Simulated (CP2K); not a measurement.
# CdHSBr (SMILES [SH][Cd][Br]): a first try and a second

Aim: a single-point energy of CdHSBr at GFN0-xTB.

The calculation is run with CP2K 2026.2.

3 further runs of the same task are left out: 1 that didn't finish, 2 set aside as unsound or not needed.

### Step 1. The molecule

CdHSBr has 4 atoms, charge 0, and is taken as a singlet. SMILES: `[SH][Cd][Br]`. The shape comes from GFN2-xTB, which is rough for such elements, and wasn't checked as a minimum.

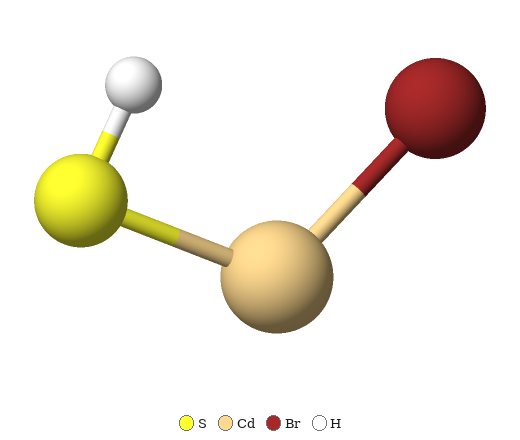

Viewed from a chosen angle; sulfur yellow, cadmium orange, bromine red, hydrogen white.

### Step 2. First attempt

mol.inp reads:

```
&GLOBAL
    PROJECT_NAME mol
    RUN_TYPE ENERGY
    PRINT_LEVEL MEDIUM
&END GLOBAL
&FORCE_EVAL
    METHOD QS
    &DFT
        CHARGE 0
        MULTIPLICITY 1
        &QS
            METHOD XTB
            EPS_DEFAULT 1.0E-10
            &XTB
                GFN_TYPE 0
                CHECK_ATOMIC_CHARGES F
            &END XTB
        &END QS
        &POISSON
            PERIODIC NONE
            POISSON_SOLVER ANALYTIC
        &END POISSON
        &SCF
            SCF_GUESS ATOMIC
            EPS_SCF 1.0E-06
            MAX_SCF 95
            ADDED_MOS 8
            &DIAGONALIZATION
                ALGORITHM STANDARD
            &END DIAGONALIZATION
            &MIXING
                METHOD DIRECT_P_MIXING
                ALPHA 0.4
            &END MIXING
            &SMEAR ON
                METHOD FERMI_DIRAC
                ELECTRONIC_TEMPERATURE [K] 300
            &END SMEAR
        &END SCF
        &PRINT
            &MOMENTS
                PERIODIC F
                REFERENCE COM
                MAX_MOMENT 1
            &END MOMENTS
            &MO ON
                ENERGIES T
                OCCUPATION_NUMBERS T
                NDIGITS 6
                &EACH
                    QS_SCF 0
                &END EACH
                ADD_LAST NUMERIC
            &END MO
            &HIRSHFELD OFF
            &END HIRSHFELD
        &END PRINT
    &END DFT
    &SUBSYS
        &CELL
            ABC [angstrom] 15.6 11.9 10.8
            PERIODIC NONE
        &END CELL
        &COORD
            S     -3.183036     0.473906    -0.386638
            Cd     0.143317    -1.980584     1.410019
            Br     4.411207    -0.434448     0.337146
            H     -1.371507     1.941146    -1.360546
        &END COORD
        &TOPOLOGY
            &CENTER_COORDINATES
            &END CENTER_COORDINATES
        &END TOPOLOGY
    &END SUBSYS
&END FORCE_EVAL
```

Started as:

```sh
OMP_NUM_THREADS=1 cp2k.psmp -i mol.inp -o mol.out
```

Output:

```text
CP2K| version string:                                       CP2K version 2026.2
[...]
 GLOBAL| Method name                                                        CP2K
[...]
 GLOBAL| Run type                                                         ENERGY
[...]
                             - Atoms:                                          4
[...]
                             - Spherical basis functions:                     24
[...]
 Number of electrons:                                                         16
[...]
  Fermi energy:                                                -0.41223950736107
[...]
 TB_DIPOLE| Moment [Debye]        -40.06621575       1.53423121      -1.60815439
 TB_DIPOLE| Derivative [a.u.]       0.00000000       0.00000000       0.00000000
[...]
 ENERGY| Total FORCE_EVAL ( QS ) energy [hartree]             -8.150360048812768
[...]
```

Wall time 0.3 s (1 thread of Arm Neoverse V1, shared host).

### Step 3. What went wrong

The run finished; that doesn't make the result usable.

What is wrong: numbers in bohr are read as ångström, which stretches the molecule by 1.89. As the program read them, the closest atoms are 2.53 Å apart, against 1.34 Å in the sound input.

### Step 4. Second attempt

job.inp reads:

```
&FORCE_EVAL
  METHOD QUICKSTEP
  &DFT
    # Quickstep
    &QS
      METHOD XTB
      EPS_DEFAULT 1.0E-10
      &XTB
        GFN_TYPE 0
        CHECK_ATOMIC_CHARGES F
      &END XTB
    &END QS
    # no periodic images
    &POISSON
      PERIODIC NONE
      POISSON_SOLVER ANALYTIC
    &END POISSON
    &SCF
      SCF_GUESS ATOMIC
      EPS_SCF 1.0E-06
      MAX_SCF 150
      ADDED_MOS 8
      &DIAGONALIZATION
        ALGORITHM STANDARD
      &END DIAGONALIZATION
      &MIXING
        METHOD DIRECT_P_MIXING
        ALPHA 0.4
      &END MIXING
      &SMEAR ON
        METHOD FERMI_DIRAC
        ELECTRONIC_TEMPERATURE [K] 300
      &END SMEAR
    &END SCF
    &PRINT
      &MOMENTS
        PERIODIC F
        REFERENCE COM
        MAX_MOMENT 1
      &END MOMENTS
      &MO ON
        ENERGIES T
        OCCUPATION_NUMBERS T
        NDIGITS 6
        &EACH
          QS_SCF 0
        &END EACH
        ADD_LAST NUMERIC
      &END MO
      &HIRSHFELD OFF
      &END HIRSHFELD
    &END PRINT
  &END DFT
  # structure
  &SUBSYS
    # vacuum box
    &CELL
      ABC 12 10.1 9.5
      PERIODIC NONE
    &END CELL
    &COORD
      SCALED T
      S    0.33255417   0.52586287   0.47708526
      Cd   0.47924000   0.39726287   0.57716421
      Br   0.66744583   0.47827079   0.51740211
      H    0.41243917   0.60273713   0.42283579
    &END COORD
  &END SUBSYS
&END FORCE_EVAL

&GLOBAL
  PROJECT job
  RUN_TYPE ENERGY
  PRINT_LEVEL MEDIUM
&END GLOBAL
```

Started as:

```sh
OMP_NUM_THREADS=1 cp2k.psmp -i job.inp -o job.out
```

Output:

```text
CP2K| version string:                                       CP2K version 2026.2
[...]
 GLOBAL| Method name                                                        CP2K
[...]
 GLOBAL| Run type                                                         ENERGY
[...]
                             - Atoms:                                          4
[...]
                             - Spherical basis functions:                     24
[...]
 Number of electrons:                                                         16
[...]
  Fermi energy:                                                -0.34067402668650
[...]
 TB_DIPOLE| Moment [Debye]         -0.75452839      -2.46214292       1.78536816
 TB_DIPOLE| Derivative [a.u.]       0.00000000       0.00000000       0.00000000
[...]
 ENERGY| Total FORCE_EVAL ( QS ) energy [hartree]             -8.360818681197003
[...]
```

Run time: 0.3 s. Hardware: 1 thread of Arm Neoverse V1, shared host.

### Step 5. Summary of results

At GFN0-xTB:

```
                                 quantity         value
                             total energy   -8.36082 Eh
dipole moment (from atomic charges alone)        3.13 D
                              HOMO energy     -11.28 eV
                              LUMO energy      -8.37 eV
                            HOMO–LUMO gap       2.90 eV
                        dispersion energy  -2.37 kJ/mol
```

In words: The first attempt's energy was +5.727 eV off this one. The dipole comes from point charges on the atoms alone, without atomic dipoles, so it is partial.
